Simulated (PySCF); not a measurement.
**InCl (charge +1, doublet): density, localisation and related maps**

```xyz
2

In    0.0000    0.0000   -0.5464
Cl    0.0000    0.0000    1.7956
```

These are results of PySCF 2.14.0, PBE0/x2c-SVPall, spin-free X2C-1e, Gaussian nucleus, at a bond length of 2.342 Å, not measurements.

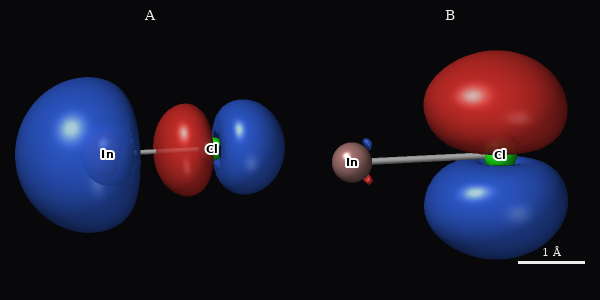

Figure 1. Two frontier α-spin orbitals, each drawn at the value that holds 80 % of its norm (blue and red are the two phases), in no order; of a degenerate pair one member is drawn.

> Name the orbitals and rank them from lowest to highest energy.

Orbital B: π, occupied in this spin, −15.06 eV; mainly on Cl (95 %).
Orbital A: σ, occupied in this spin, −14.68 eV; shared between the atoms (In 65 %, Cl 35 %).

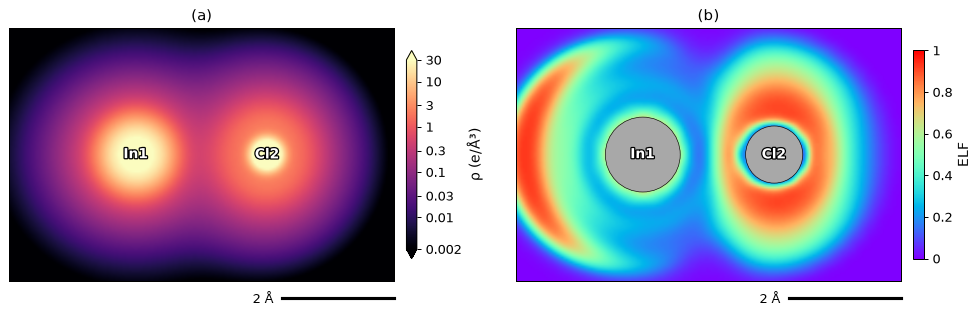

Figure 2. (a) total electron density; (b) ELF on a plane that holds the molecular axis. Grey discs cover the atomic cores in the ELF map.

> What do the fields say about this system?

The section cuts through In and Cl sites.
In–Cl (2.34 Å): ρ at the midpoint is about 0.5 e/Å³; the ELF peaks at about 0.75 in the valence shell of Cl, 0.8 Å from its nucleus, and drops to about 0.15 between the two atoms.
The ELF also peaks beside Cl2, away from the bonds: non-bonding electrons, paired or unpaired.

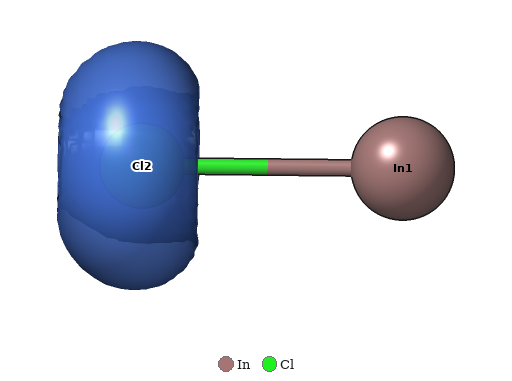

Figure 3. Isosurface of the electron localisation function at 0.85 (blue), seen from one side. Core shells and regions of very low density are left out.

> Describe the localisation domains.

The surface consists of one region wrapped around Cl (its valence shell).
